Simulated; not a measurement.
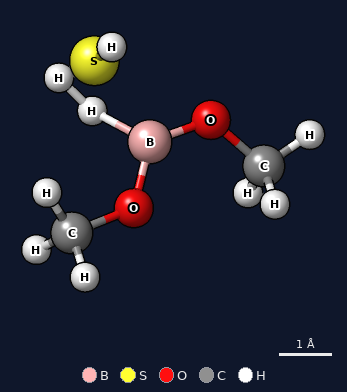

C$_{2}$H$_{9}$BO$_{2}$S, before the constrained relaxation. Style: ball-and-stick. Shown at a tilt.

The reaction that was planned forms B1–H8, S2–H7 and breaks B1–S2, H7–H8 (atoms numbered from 1 in input order).

All numbers below come from RKS PBE0-D4/def2-SVP.

The input:
```yaml
crystal:
  periodic: [false, false, false]
  atoms:
    - {symbol: B, position_ang: [0.274700, -0.147400, -0.246200]}
    - {symbol: S, position_ang: [1.788200, -1.422900, 0.722300]}
    - {symbol: O, position_ang: [0.047800, -0.490400, -1.518900]}
    - {symbol: C, position_ang: [-1.107500, -0.087900, -2.229400]}
    - {symbol: O, position_ang: [-0.598600, 0.491500, 0.538700]}
    - {symbol: C, position_ang: [-0.433200, 0.799300, 1.904100]}
    - {symbol: H, position_ang: [2.369000, 0.231200, 0.301000]}
    - {symbol: H, position_ang: [1.604200, 0.594300, -0.179100]}
    - {symbol: H, position_ang: [1.451700, -2.649600, 1.200500]}
    - {symbol: H, position_ang: [-1.102300, -0.623100, -3.177600]}
    - {symbol: H, position_ang: [-1.086800, 0.989100, -2.411000]}
    - {symbol: H, position_ang: [-2.008700, -0.334400, -1.665000]}
    - {symbol: H, position_ang: [0.282000, 0.118900, 2.372000]}
    - {symbol: H, position_ang: [-0.074300, 1.827100, 2.001600]}
    - {symbol: H, position_ang: [-1.406300, 0.704300, 2.387100]}
basis:
  gaussian: {orbitals: def2-SVP}
hamiltonian: {xc: pbe0, dispersion: d4}
relax: {f_tol: 0.04, max_steps: 150, escape_saddle: false, constraints: [{distance: [0, 7]}, {distance: [1, 6]}, {distance: [0, 1]}, {distance: [6, 7]}]}
```

Command:
```bash
dft run in.yaml --threads 2 --pin off --events-out ev --progress --plain --max-ram 20480MiB --backend cpu
```

**Where does the constrained relaxation end?**

After 14 accepted moves (15 points after the start) the energy has fallen by 0.902 eV. The largest force component left free by the constraints goes from 0.55 to 0.031 eV/Å. The line search rejected the trial step at point 12 of the run, counted from 0. The forces were under the threshold at step 13 (counted from 0), but the run went on from there. The atom that moves furthest after the best rigid fit is H9 (1.43 Å). By element the largest moves are H 1.43 Å, O 0.47 Å, S 0.40 Å, C 0.25 Å, B 0.20 Å. Near-neighbour distances that change, for instance: B1–H7 2.197 → 1.512 Å, B1–O3 1.337 → 1.356 Å, O5–C6 1.409 → 1.395 Å, C4–H11 1.092 → 1.105 Å. Among the angles between lasting bonds that change: B1–O3–C4 122.9° → 119.5°, B1–O5–C6 126.6° → 123.8°, O5–C6–H14 109.3° → 111.8°. Among other motions, groups turn about O5–C6 by about 45°, B1–O3 by about 35°. The run took roughly 110 core-seconds on a shared host.

The structure at the end:

```xyz
15

B     0.2634   -0.3471   -0.2394
S     1.8504   -1.7112    0.4507
O    -0.0127   -0.7057   -1.5172
C    -0.9899    0.0008   -2.2397
O    -0.6841    0.0464    0.6575
C    -0.3907    0.5558    1.9223
H     1.7082    0.0292    0.0019
H     1.2304    0.8301   -0.2766
H     1.7456   -1.3619    1.7521
H    -1.1869   -0.5436   -3.1737
H    -0.6418    1.0177   -2.4979
H    -1.9306    0.0878   -1.6719
H    -0.0094   -0.2310    2.5991
H     0.3612    1.3678    1.8738
H    -1.3133    0.9649    2.3590
```

The end point in the same view:

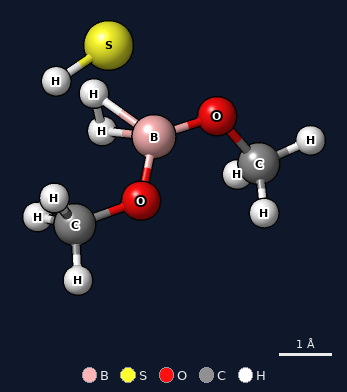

Hardware used: 2 threads of AMD EPYC 7R13. The machine was shared with other jobs. The program was a development build.
